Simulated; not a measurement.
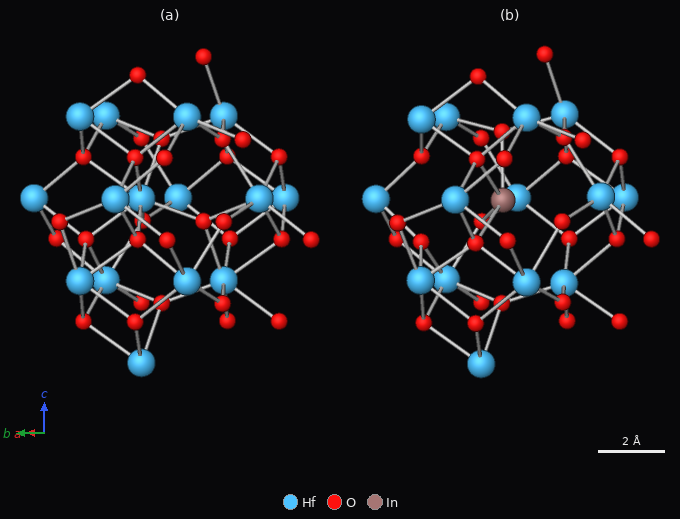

Left: perfect HfO₂. Right: the same region with a pair of point defects, after relaxing the atoms in a supercell of 96 sites. The picture is a ball-and-stick view of the atoms within 4.8 Å of one point, seen from a free direction.

Theory: DFT, PBEsol, PAW, plane waves. Set-up: plane-wave cutoff 420 eV; k-point mesh 1 × 1 × 1; mesh shifted by (0.25, 0.25, 0.25); collinear spin. Fermi-Dirac smearing of 0.01 eV. A uniform background neutralises the charged cell. The axes drawn are those of the host's conventional cell.

What kind of defect was made?

Answer. A hafnium atom is replaced by indium and an oxygen atom is taken out (a vacancy), the two sites 2.0 Å apart.

The charge state of the cell is −1.

What does the relaxation do around it?

Answer. In the host the Hf atom has 7 O at 2.03 to 2.22 Å; the In atom ends with 4 O at 2.27 to 2.50 Å. Around the empty O site the host had 3 Hf at 2.03 to 2.14 Å; after relaxation the nearest atoms are 1 In at 1.40 Å. Of the host's atoms, an oxygen atom moves furthest from its site, by 0.22 Å. The In atom itself moves 0.66 Å from where it was put. The cell ends without a net magnetic moment.

Limits of the set-up: the cell is charged, on a uniform background, and energies carry no finite-size correction.

Run time: the PBEsol relaxation behind this (95 atoms in its input) took 13 s (wall time) on one NVIDIA GB200 GPU, with 8 threads of Arm Neoverse V2. Launch command: `dft run in.yaml --threads 8 --pin off --max-ram 118750MiB --runs-dir r --events-out ev --progress --plain --backend cuda --devices 0, --max-vram 170GiB`. The machine was shared, so the time is rough. The program was a development build.
